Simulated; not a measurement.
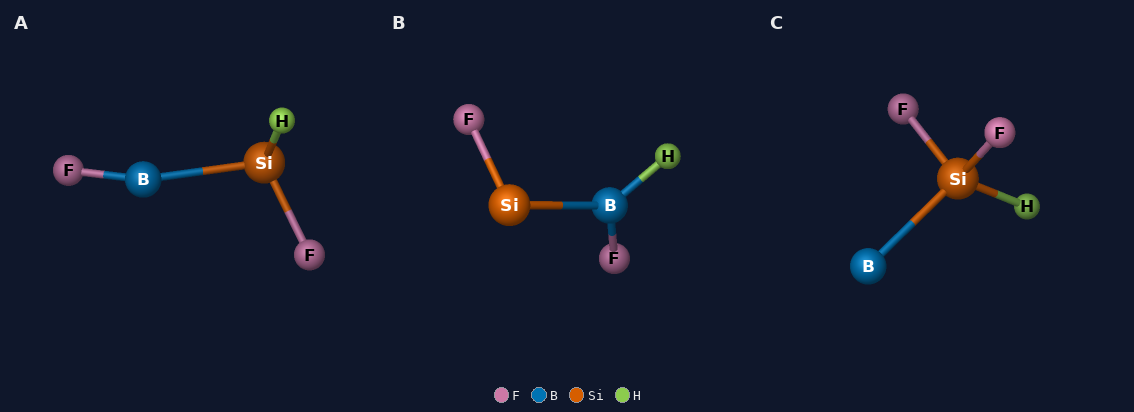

3 stationary structures of one formula. Geometries: PBE-D4/def2-SVP. Electronic energies: PBE-D4/def2-SVP, without zero-point energy. No frequency run is at hand to confirm each as a minimum.

**Which is lowest in energy, and by how much?**

B is lowest (C1); A lies 8.3 kcal/mol above it (C1), C lies 53.2 kcal/mol above it (Cs).

Time and hardware: 3 timed runs behind this (inputs of 5 atoms) took 7 to 31 s of wall time each, on 2 threads of Arm Neoverse V1. The hosts were shared, and the program was a development build.
